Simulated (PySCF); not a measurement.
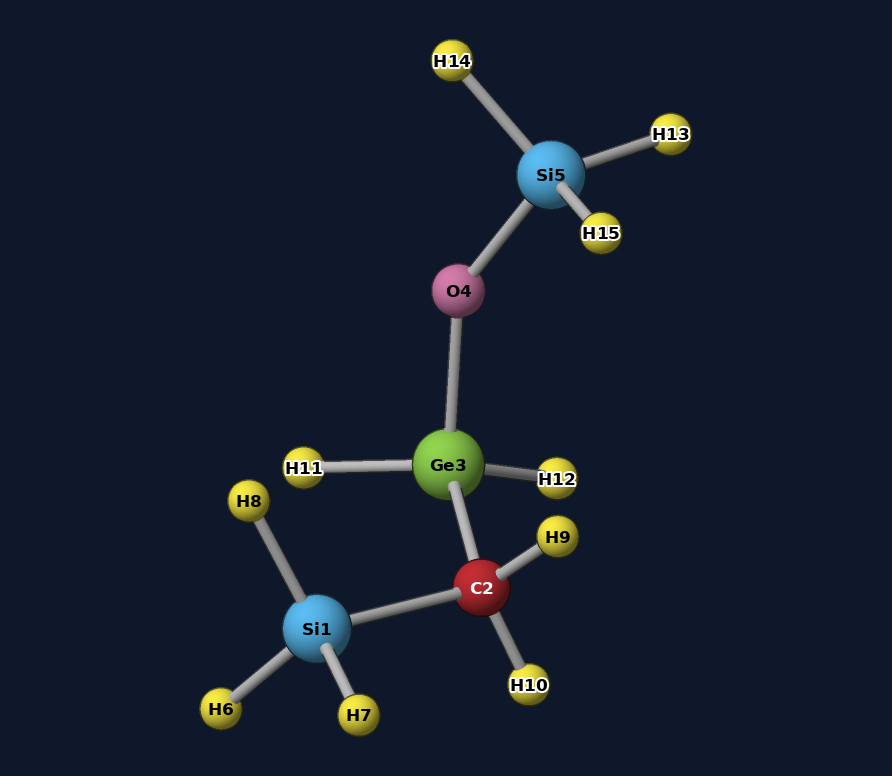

The questions are on isotropic NMR shieldings of the Si atoms. Geometry: an image of a reaction path computed with GFN2-xTB, not a minimum. Method: GIAO PBE0/pcSseg-1 NMR shielding, non-relativistic, gas phase (PySCF 2.14.0).

Give the isotropic NMR shieldings of the Si atoms atom by atom.

```json
{"atom": "Si1", "σ (ppm)": "421.9"}
{"atom": "Si5", "σ (ppm)": "391.7"}
```

Run time: the PBE0/pcSseg-1 NMR shielding run behind this (15 atoms in its input) took 22 s (wall time) on one thread of Intel Xeon Platinum 8488C, with a peak memory of 0.9 GiB. The host was shared, so the time is rough.
